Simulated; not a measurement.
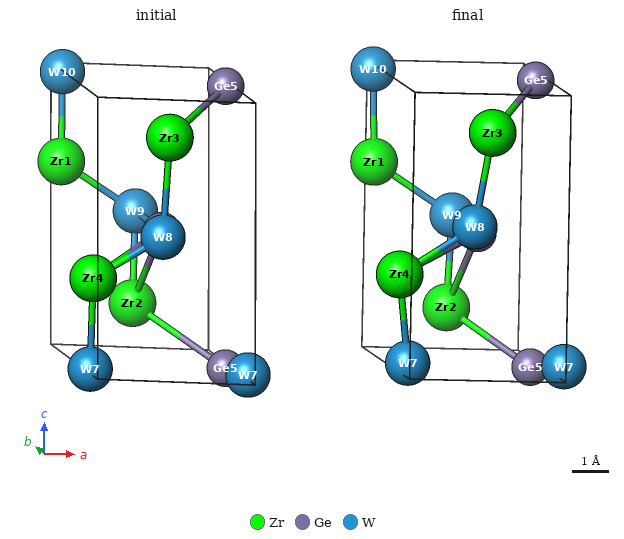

The structure of crystalline Zr2GeW2 (a generated structure, set up in P1) (coarse preliminary run) before (left) and after (right) a relaxation, at one scale.

A ball-and-stick model of the cell of the calculation, seen slightly off an axis.

Computed with DFT PBE, scalar-relativistic, plane waves, PAW. (plane-wave cutoff 420 eV; k-point mesh 6 × 4 × 4; occupations gaussian; smearing width 0.2 eV; no spin polarisation; cell and atoms relaxed; force threshold 0.025 eV/Å; at most 60 steps)

> What changed between the two?

The run was cut off at its time limit before the relaxation converged, so the last structure is only a point on the way. After 2 geometry steps the energy has fallen by 255 meV per atom. The largest force component goes from 4.2 to 1.1 eV/Å. The pressure goes from 3.61 to 1.12 GPa. The largest moves relative to the cell, 0.26 Å, are those of Zr and W atoms. Largest moves by element: Zr 0.26 Å, W 0.26 Å, Ge 0.26 Å. The volume changes by −1.6 %, with a 4.530 → 4.477 Å (−1.2 %), b 7.408 → 7.242 Å (−2.2 %), c 8.045 → 8.188 Å (+1.8 %), α 90.4° → 91.1°, β 93.5° → 91.6°, γ 90.5° → 91.3°. Some distances before and after: Ge–W 2.831 → 2.436 Å, W–Zr 3.081 → 2.740 Å, W–Zr 3.388 → 3.069 Å, Ge–Zr 3.648 → 3.939 Å. Among the angles between lasting bonds that change: Ge–W–W 170.8° → 155.8°, Ge–W–W 167.2° → 154.3°, Zr–Ge–W 126.0° → 113.9°. The space group stays P1 (No. 1). The run took 9.3 min on 1 thread of Arm Neoverse V1, on a shared host, peak memory 1 GiB.
